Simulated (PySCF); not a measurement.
# C7H8: a tour of settings, part 2 of 2

PySCF 2.14.0. Atoms count from 0. Earlier steps stand in the parts before.

### Step 5. Spin-spin couplings: BP86/aug-pcSseg-1

Job settings and geometry (Å):

```
{"job": {"kind": "j", "xc": "BP86", "basis": "aug-pcSseg-1"}, "charge": 0, "multiplicity": 1}
C      0.340579     1.955255     0.371546
C     -0.265688     0.803049     0.085193
C     -1.690568     0.606251    -0.181723
C     -1.893420    -0.698135    -0.426433
C     -0.622896    -1.403532    -0.331205
C      0.354636    -0.529439    -0.028504
C      1.804867    -0.795142     0.167226
H     -0.210119     2.879665     0.430711
H      1.400609     2.012658     0.555524
H     -2.414446     1.399348    -0.173606
H     -2.827433    -1.178960    -0.657005
H     -0.512548    -2.462130    -0.486058
H      2.016352    -1.852963     0.030727
H      2.117146    -0.502128     1.169916
H      2.398516    -0.225806    -0.548222
```

With the program's defaults for keys left out, this is: BP86/aug-pcSseg-1 indirect spin-spin coupling, non-relativistic, gas phase.

Standard output:

```text
coarse grid: 12568 points
cycle   1  E = -271.3214065090  dE =  8.480e-01  |g| = 5.844e-01  |ddm| = 1.397e+01
cycle   2  E = -271.1821928965  dE =  1.392e-01  |g| = 9.036e-01  |ddm| = 7.094e+00
cycle   3  E = -271.3953153850  dE = -2.131e-01  |g| = 2.866e-01  |ddm| = 4.631e+00
cycle   4  E = -271.4191377947  dE = -2.382e-02  |g| = 6.243e-02  |ddm| = 8.425e-01
cycle   5  E = -271.4198348869  dE = -6.971e-04  |g| = 4.292e-02  |ddm| = 2.927e-01
cycle   6  E = -271.4203279896  dE = -4.931e-04  |g| = 6.997e-03  |ddm| = 1.176e-01
cycle   7  E = -271.4203390885  dE = -1.110e-05  |g| = 2.308e-03  |ddm| = 4.891e-02
cycle   8  E = -271.4203404462  dE = -1.358e-06  |g| = 5.876e-04  |ddm| = 8.251e-03
final grid: 121432 points
cycle   9  E = -271.4799931316  dE = -5.846e-05  |g| = 5.409e-03  |ddm| = 5.456e-01
cycle  10  E = -271.4799835950  dE =  9.537e-06  |g| = 7.956e-03  |ddm| = 5.390e-02
cycle  11  E = -271.4799998215  dE = -1.623e-05  |g| = 2.077e-03  |ddm| = 3.358e-02
cycle  12  E = -271.4800010075  dE = -1.186e-06  |g| = 3.155e-04  |ddm| = 5.735e-03
cycle  13  E = -271.4800010413  dE = -3.384e-08  |g| = 2.736e-04  |ddm| = 1.715e-03
cycle  14  E = -271.4800010380  dE =  3.318e-09  |g| = 3.686e-05  |ddm| = 7.405e-04
cycle  15  E = -271.4800010383  dE = -2.626e-10  |g| = 1.754e-05  |ddm| = 1.499e-04
converged SCF energy = -271.4800010383

Indirect spin-spin couplings (Hz)
  i      j    bonds     total        FC       PSO       DSO        SD
  0 C    1 C    1     94.722   103.568    -9.055     0.209         -
  0 C    2 C    2      0.415     0.041     0.408    -0.034         -
  0 C    3 C    3      7.931     7.507     0.522    -0.098         -
  0 C    4 C    3      5.172     4.566     0.703    -0.097         -
  0 C    5 C    2      1.285     0.693     0.610    -0.018         -
  0 C    6 C    3      0.492     0.504    -0.011    -0.002         -
  0 C    7 H    1    159.773   158.941     0.218     0.615         -
  0 C    8 H    1    157.706   156.849     0.217     0.640         -
  0 C    9 H    3      1.638     1.739     0.001    -0.103         -
  0 C   10 H    4     -0.199    -0.208     0.418    -0.410         -
  0 C   11 H    4      0.358     0.319     0.459    -0.420         -
  0 C   13 H    4      0.239     0.318    -0.154     0.075         -
  0 C   14 H    4      0.240     0.319    -0.154     0.075         -
  1 C    2 C    1     69.747    71.961    -2.492     0.278         -
  1 C    3 C    2      1.319     1.463    -0.169     0.025         -
  1 C    4 C    2      2.563     2.764    -0.234     0.033         -
  1 C    5 C    1     67.268    69.477    -2.522     0.313         -
  1 C    6 C    2      3.366     3.520    -0.158     0.004         -
  1 C    7 H    2     -3.691    -1.948    -1.380    -0.363         -
  1 C    8 H    2     -3.961    -2.206    -1.404    -0.351         -
  1 C    9 H    2      4.460     4.945    -0.238    -0.247         -
  1 C   10 H    3      8.051     8.244     0.305    -0.498         -
  1 C   11 H    3      7.749     7.956     0.285    -0.493         -
  1 C   12 H    3      6.711     6.806     0.278    -0.372         -
  1 C   13 H    3      0.571     0.696    -0.155     0.029         -
  1 C   14 H    3      0.564     0.689    -0.154     0.029         -
  2 C    3 C    1     99.868   108.289    -8.639     0.217         -
  2 C    4 C    2     -2.747    -2.774     0.030    -0.003         -
  2 C    5 C    2      9.641     9.918    -0.304     0.027         -
  2 C    6 C    3      0.615     0.714    -0.022    -0.077         -
  2 C    7 H    3      5.807     5.763     0.007     0.037         -
  2 C    8 H    3     10.257    10.351     0.362    -0.456         -
  2 C    9 H    1    162.596   161.173     0.508     0.915         -
  2 C   10 H    2     -1.235     0.245    -0.977    -0.503         -
  2 C   11 H    3      5.263     5.465     0.363    -0.565         -
  2 C   12 H    4      0.152     0.274     0.212    -0.334         -
  2 C   13 H    4      2.488     2.551     0.196    -0.258         -
  2 C   14 H    4      2.497     2.560     0.196    -0.258         -
  3 C    4 C    1     71.592    73.831    -2.476     0.237         -
  3 C    5 C    2     -0.928    -0.939    -0.001     0.012         -
  3 C    6 C    3      5.076     5.121     0.035    -0.080         -
  3 C    7 H    4     -1.045    -1.121     0.392    -0.316         -
  3 C    8 H    4     -0.892    -0.899     0.387    -0.381         -
  3 C    9 H    2     -0.402     1.096    -0.985    -0.513         -
  3 C   10 H    1    161.237   160.047     0.339     0.851         -
  3 C   11 H    2      2.722     3.179    -0.127    -0.330         -
  3 C   12 H    4     -0.298    -0.232     0.199    -0.265         -
  3 C   13 H    4     -2.709    -2.626     0.215    -0.298         -
  3 C   14 H    4     -2.718    -2.635     0.215    -0.298         -
  4 C    5 C    1    103.154   111.520    -8.628     0.261         -
  4 C    6 C    2      0.753     1.127    -0.340    -0.034         -
  4 C    7 H    4     -0.429    -0.420     0.367    -0.376         -
  4 C    8 H    4     -0.663    -0.700     0.365    -0.328         -
  4 C    9 H    3      7.434     7.634     0.357    -0.557         -
  4 C   10 H    2      2.355     2.798    -0.113    -0.330         -
  4 C   11 H    1    159.471   158.138     0.418     0.916         -
  4 C   12 H    3      4.271     4.594    -0.399     0.077         -
  4 C   13 H    3      6.971     7.084     0.220    -0.333         -
  4 C   14 H    3      6.985     7.098     0.219    -0.332         -
  5 C    6 C    1     58.544    59.579    -1.270     0.235         -
  5 C    7 H    3      8.992     9.054     0.360    -0.421         -
  5 C    8 H    3      4.452     4.410    -0.024     0.065         -
  5 C    9 H    3      2.017     2.202     0.301    -0.486         -
  5 C   10 H    3      5.356     5.564     0.313    -0.521         -
  5 C   11 H    2     -1.258     0.258    -1.123    -0.393         -
  5 C   12 H    2     -3.844    -3.571    -0.221    -0.052         -
  5 C   13 H    2     -8.976    -8.975     0.024    -0.026         -
  5 C   14 H    2     -8.997    -8.996     0.024    -0.025         -
  6 C    9 H    4      0.757     0.839     0.280    -0.362         -
  6 C   10 H    4      0.435     0.495     0.295    -0.355         -
  6 C   11 H    3      2.830     2.939    -0.019    -0.089         -
  6 C   12 H    1    138.601   136.608     1.317     0.676         -
  6 C   13 H    1    140.880   138.804     1.385     0.691         -
  6 C   14 H    1    140.777   138.698     1.387     0.691         -
  7 H    8 H    2     -2.095    -1.953     3.271    -3.413         -
  7 H    9 H    4     -0.157    -0.263    -0.757     0.862         -
  7 H   10 H    5      0.489     0.629     1.047    -1.187         -
  7 H   11 H    5      1.065     1.266     1.304    -1.506         -
  7 H   12 H    5     -0.357    -0.163     1.303    -1.497         -
  7 H   13 H    5     -0.193    -0.039     0.836    -0.989         -
  7 H   14 H    5     -0.193    -0.040     0.836    -0.990         -
  8 H    9 H    4     -0.804    -0.537     1.414    -1.681         -
  8 H   10 H    5      1.134     1.329     1.297    -1.492         -
  8 H   11 H    5      0.320     0.487     1.122    -1.289         -
  8 H   12 H    5     -0.169    -0.062     0.943    -1.049         -
  9 H   10 H    3      4.429     4.795     0.761    -1.127         -
  9 H   11 H    4      0.820     1.148     1.792    -2.119         -
  9 H   12 H    5      0.369     0.577     1.199    -1.407         -
  9 H   13 H    5     -1.383    -1.223     0.999    -1.159         -
  9 H   14 H    5     -1.388    -1.228     0.998    -1.158         -
 10 H   11 H    3      1.988     2.104     0.640    -0.756         -
 10 H   13 H    5      0.540     0.722     1.101    -1.283         -
 10 H   14 H    5      0.540     0.722     1.101    -1.283         -
 11 H   13 H    4     -2.259    -2.080     1.019    -1.198         -
 11 H   14 H    4     -2.267    -2.089     1.015    -1.193         -
 12 H   13 H    2    -12.486   -12.391     2.501    -2.596         -
 12 H   14 H    2    -12.537   -12.443     2.496    -2.589         -
 13 H   14 H    2    -15.329   -15.267     2.413    -2.475         -
```

Wall time 49 s (1 thread of Arm Neoverse V1, shared host); peak memory 0.67 GiB.

This basis has no tight s functions, so the Fermi-contact terms are rough.

Beyond four bonds or across contacts, the largest of 1 Hz or more: H9–H14 -1.4 Hz, H9–H13 -1.4 Hz, H8–H10 1.1 Hz, H7–H11 1.1 Hz.

Couplings of 1 Hz or more over one to four bonds, nine at most for each number, with means over like pairs (isotopes 13C, 1H):

```tsv
pair	bonds	J (Hz)	Fermi contact (Hz)	dihedral (°)
C2–H9	1	162.6	161.2	–
C3–H10	1	161.2	160.0	–
C0–H7	1	159.8	158.9	–
C4–H11	1	159.5	158.1	–
C0–H8	1	157.7	156.8	–
C6–H12	1	140.1	138.0	–
C4–C5	1	103.2	111.5	–
C2–C3	1	99.9	108.3	–
C0–C1	1	94.7	103.6	–
H12–H13	2	-13.5	-13.4	–
C2–C5	2	9.6	9.9	–
C5–H12	2	-7.3	-7.2	–
C1–H9	2	4.5	4.9	–
C1–H8	2	-4.0	-2.2	–
C1–H7	2	-3.7	-1.9	–
C1–C6	2	3.4	3.5	–
C2–C4	2	-2.7	-2.8	–
C3–H11	2	2.7	3.2	–
C2–H8	3	10.3	10.4	-180
C5–H7	3	9.0	9.1	-180
C1–H10	3	8.1	8.2	180
C0–C3	3	7.9	7.5	180
C1–H11	3	7.7	8.0	180
C4–H9	3	7.4	7.6	180
C4–H12	3	6.1	6.3	–
C2–H7	3	5.8	5.8	0
C5–H10	3	5.4	5.6	-180
C3–H12	4	-1.9	-1.8	–
C2–H12	4	1.7	1.8	–
H11–H13	4	-1.5	-1.4	–
C3–H7	4	-1.0	-1.1	–
```

Means hide unlike values in this fixed geometry: C5–H12 from -9.0 to -3.8 Hz. They hold only if the pairs exchange fast.

The spin-dipole term was not solved, so all couplings lack that part.

Shifts (PBE0/pcSseg-1, scaled to CDCl3) and these couplings together give the proton spectrum at 600 MHz below.

¹H NMR δ 6.22 (ddd, J = 4.4, 2.0, 1.1 Hz, 1H), 6.05 (sext, J = 1.5 Hz, 1H), 5.93 (dd, J = 2.1, 1.1 Hz, 1H), 5.90 (d, J = 4.4 Hz, 1H), 5.79 (dd, J = 2.1, 1.1 Hz, 1H), 2.22 (d, J = 1.5 Hz, 3H).

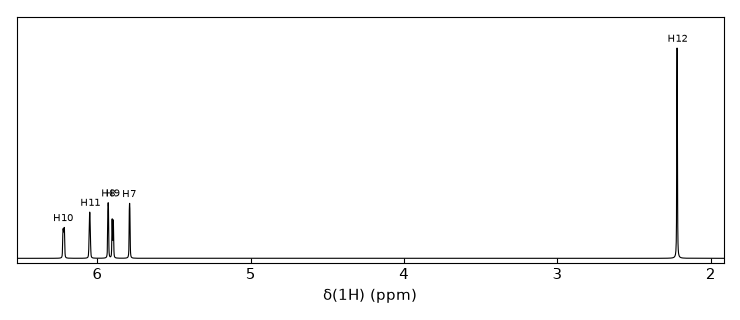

Simulated proton spectrum at 600 MHz, by exact diagonalisation of each spin system; lines 1.2 Hz wide, exchangeable protons uncoupled.

### Step 6. J couplings: B3LYP/MINI

Same as in step 5 but for these lines:

```diff
@@ -1,2 +1,2 @@
-{"job": {"kind": "j", "xc": "BP86", "basis": "aug-pcSseg-1"}, "charge": 0, "multiplicity": 1}
+{"job": {"kind": "j", "xc": "B3LYP", "basis": "MINI", "scf": {"aux": "sto-3g", "max_cycle": 90}}, "charge": 0, "multiplicity": 1}
 C      0.340579     1.955255     0.371546
```

With the program's defaults for keys left out, this is: B3LYP/MINI indirect spin-spin coupling, non-relativistic, gas phase.

Standard output:

```text
final grid: 121432 points
cycle   1  E = -273.4191221321  dE =  1.410e+00  |g| = 1.347e-01  |ddm| = 6.168e+00
cycle   2  E = -273.4211583186  dE = -2.036e-03  |g| = 1.205e-01  |ddm| = 4.561e-01
cycle   3  E = -273.4256328225  dE = -4.475e-03  |g| = 5.259e-02  |ddm| = 2.688e-01
cycle   4  E = -273.4265792170  dE = -9.464e-04  |g| = 1.295e-02  |ddm| = 9.586e-02
cycle   5  E = -273.4266276691  dE = -4.845e-05  |g| = 4.202e-03  |ddm| = 2.276e-02
cycle   6  E = -273.4266333543  dE = -5.685e-06  |g| = 7.391e-04  |ddm| = 7.326e-03
cycle   7  E = -273.4266335357  dE = -1.814e-07  |g| = 8.780e-05  |ddm| = 1.311e-03
cycle   8  E = -273.4266335383  dE = -2.665e-09  |g| = 3.349e-05  |ddm| = 2.015e-04
cycle   9  E = -273.4266335387  dE = -3.648e-10  |g| = 1.367e-05  |ddm| = 6.726e-05
converged SCF energy = -273.4266335387

Indirect spin-spin couplings (Hz)
  i      j    bonds     total        FC       PSO       DSO        SD
  0 C    1 C    1     21.785    28.903    -7.358     0.240         -
  0 C    2 C    2      0.460     0.369     0.117    -0.027         -
  0 C    3 C    3      3.014     2.788     0.319    -0.093         -
  0 C    4 C    3      2.518     2.246     0.365    -0.093         -
  0 C    5 C    2      0.661     0.504     0.169    -0.012         -
  0 C    6 C    3      0.204     0.238    -0.032    -0.002         -
  0 C    7 H    1     67.015    66.554    -0.443     0.904         -
  0 C    8 H    1     66.754    66.288    -0.466     0.932         -
  0 C    9 H    3      0.316     0.538    -0.142    -0.081         -
  0 C   10 H    4     -0.169     0.116     0.099    -0.383         -
  0 C   12 H    4     -0.375    -0.075     0.013    -0.313         -
  1 C    2 C    1     17.987    20.249    -2.554     0.291         -
  1 C    3 C    2      2.031     2.067    -0.066     0.029         -
  1 C    4 C    2      2.587     2.624    -0.073     0.036         -
  1 C    5 C    1     17.518    19.698    -2.506     0.326         -
  1 C    6 C    2      1.187     1.267    -0.086     0.006         -
  1 C    7 H    2     -2.078    -0.347    -1.478    -0.254         -
  1 C    8 H    2     -2.013    -0.287    -1.485    -0.241         -
  1 C    9 H    2      1.393     1.953    -0.388    -0.172         -
  1 C   10 H    3      4.381     4.854    -0.023    -0.450         -
  1 C   11 H    3      4.162     4.631    -0.023    -0.446         -
  1 C   12 H    3      3.080     3.362     0.053    -0.335         -
  1 C   13 H    3      0.215     0.266    -0.094     0.043         -
  1 C   14 H    3      0.213     0.264    -0.093     0.043         -
  2 C    3 C    1     23.403    30.443    -7.281     0.242         -
  2 C    4 C    2      0.688     0.611     0.074     0.003         -
  2 C    5 C    2      3.790     3.784    -0.024     0.030         -
  2 C    6 C    3      0.445     0.534    -0.014    -0.075         -
  2 C    7 H    3      1.862     1.816    -0.011     0.057         -
  2 C    8 H    3      4.312     4.689     0.035    -0.411         -
  2 C    9 H    1     73.803    72.639    -0.047     1.211         -
  2 C   10 H    2     -1.086     0.655    -1.337    -0.404         -
  2 C   11 H    3      2.528     3.134    -0.092    -0.514         -
  2 C   13 H    4      0.868     1.109     0.002    -0.244         -
  2 C   14 H    4      0.872     1.113     0.002    -0.244         -
  3 C    4 C    1     18.052    20.495    -2.694     0.251         -
  3 C    5 C    2      0.705     0.652     0.034     0.018         -
  3 C    6 C    3      1.872     1.961    -0.012    -0.077         -
  3 C    7 H    4     -0.647    -0.406     0.052    -0.294         -
  3 C    8 H    4     -0.277     0.017     0.062    -0.356         -
  3 C    9 H    2     -0.893     0.861    -1.340    -0.415         -
  3 C   10 H    1     70.979    69.868    -0.039     1.150         -
  3 C   11 H    2      0.834     1.497    -0.413    -0.249         -
  3 C   12 H    4     -0.371    -0.134     0.010    -0.248         -
  3 C   13 H    4     -1.142    -0.854    -0.009    -0.280         -
  3 C   14 H    4     -1.147    -0.858    -0.009    -0.280         -
  4 C    5 C    1     23.361    30.418    -7.342     0.285         -
  4 C    6 C    2      0.517     0.758    -0.212    -0.030         -
  4 C    7 H    4     -0.289     0.006     0.057    -0.351         -
  4 C    8 H    4     -0.611    -0.349     0.046    -0.308         -
  4 C    9 H    3      3.940     4.520    -0.073    -0.507         -
  4 C   10 H    2      0.727     1.384    -0.408    -0.249         -
  4 C   11 H    1     70.775    69.647    -0.085     1.212         -
  4 C   12 H    3      1.160     1.364    -0.294     0.090         -
  4 C   13 H    3      3.130     3.494    -0.067    -0.297         -
  4 C   14 H    3      3.138     3.502    -0.067    -0.296         -
  5 C    6 C    1     16.407    17.611    -1.448     0.244         -
  5 C    7 H    3      4.000     4.324     0.053    -0.377         -
  5 C    8 H    3      1.542     1.480    -0.021     0.082         -
  5 C    9 H    3      1.315     1.821    -0.066    -0.440         -
  5 C   10 H    3      2.408     2.967    -0.090    -0.469         -
  5 C   11 H    2     -0.697     0.978    -1.378    -0.297         -
  5 C   12 H    2     -1.305    -1.171    -0.152     0.019         -
  5 C   13 H    2     -3.155    -3.228     0.028     0.045         -
  5 C   14 H    2     -3.165    -3.239     0.028     0.046         -
  6 C    7 H    4     -0.363    -0.107     0.035    -0.291         -
  6 C    8 H    4      0.165    -0.012    -0.033     0.209         -
  6 C   11 H    3      0.814     0.963    -0.079    -0.071         -
  6 C   12 H    1     55.834    55.028    -0.089     0.896         -
  6 C   13 H    1     54.968    54.146    -0.097     0.918         -
  6 C   14 H    1     54.888    54.066    -0.097     0.918         -
  7 H    8 H    2     -2.242    -0.267     0.661    -2.636         -
  7 H    9 H    4      0.535    -0.055    -0.259     0.849         -
  7 H   10 H    5     -0.729     0.201     0.165    -1.094         -
  7 H   11 H    5     -0.355     0.806     0.232    -1.393         -
  7 H   12 H    5     -1.090     0.023     0.251    -1.364         -
  7 H   13 H    5     -0.704     0.059     0.121    -0.884         -
  7 H   14 H    5     -0.704     0.060     0.121    -0.885         -
  8 H    9 H    4     -1.607    -0.296     0.195    -1.506         -
  8 H   10 H    5     -0.358     0.794     0.228    -1.379         -
  8 H   11 H    5     -0.813     0.192     0.191    -1.196         -
  8 H   12 H    5     -0.722     0.024     0.191    -0.938         -
  8 H   13 H    5      0.847    -0.198    -0.317     1.362         -
  8 H   14 H    5      0.846    -0.196    -0.317     1.358         -
  9 H   10 H    3      0.926     2.043    -0.217    -0.899         -
  9 H   11 H    4     -0.835     0.849     0.250    -1.935         -
  9 H   12 H    5     -0.644     0.424     0.237    -1.305         -
  9 H   13 H    5     -1.316    -0.436     0.198    -1.077         -
  9 H   14 H    5     -1.317    -0.438     0.198    -1.077         -
 10 H   11 H    3      0.279     0.846    -0.005    -0.562         -
 10 H   12 H    5     -0.768     0.022     0.169    -0.959         -
 10 H   13 H    5     -0.659     0.322     0.205    -1.187         -
 10 H   14 H    5     -0.660     0.322     0.205    -1.187         -
 11 H   12 H    4      0.563    -0.147    -0.339     1.049         -
 11 H   13 H    4     -1.748    -0.846     0.151    -1.054         -
 11 H   14 H    4     -1.748    -0.848     0.150    -1.050         -
 12 H   13 H    2     -5.842    -4.622     0.644    -1.864         -
 12 H   14 H    2     -5.864    -4.649     0.642    -1.857         -
 13 H   14 H    2     -6.878    -5.775     0.635    -1.738         -
```

Wall time 3.8 s (1 thread of Arm Neoverse V1, shared host).

A normal end doesn't make this result sound: the fitting basis sto-3g is not made for Coulomb and exchange fitting here; the basis MINI is minimal. Its HOMO lies at -8.17 eV, against -5.17 eV in step 5 (BP86/aug-pcSseg-1), a different level, so the two don't compare directly.

### Step 7. Outcome

This closing draws on all 2 parts.

```
                                                              quantity                                               value
                                ¹³C shifts against TMS (PBE0/pcSseg-1)  160.8, 140.1, 139.6, 137.3, 129.6, 128.3, 14.8 ppm
¹H shifts against TMS (PBE0/pcSseg-1, means over atoms taken as alike)              6.49, 6.30, 6.18, 6.15, 6.03, 2.24 ppm
                                       lowest singlet (PBE0/def2-SVPD)                         3.14 eV (395 nm), f = 0.014
                              brightest single state of those computed                         state 2, 5.41 eV, f = 0.338
                                                        lowest triplet                                             2.08 eV
                     largest coupling of the table (BP86/aug-pcSseg-1)                             ¹J(C,H) C2–H9, 162.6 Hz
                                         property runs in this session     5, of which 0 failed and 2 gave unsound results
```

In words: Single values in the summary come from the first sound run of each kind (PBE0/pcSseg-1; PBE0/def2-SVPD; BP86/aug-pcSseg-1), which need not be the best level. The lowest singlet, at 3.14 eV, is HOMO→LUMO 0.99 and is weak; of the 6 states computed, the strongest absorption comes from state 2 at 5.41 eV. The lowest triplet lies 1.06 eV below the lowest singlet (triplets in Tamm-Dancoff, singlets in full TDDFT). Of the pairs tabulated at BP86/aug-pcSseg-1, C2–H9 couples most strongly (162.6 Hz; Fermi contact 161.2 Hz). Couplings from bases without tight functions are rough.
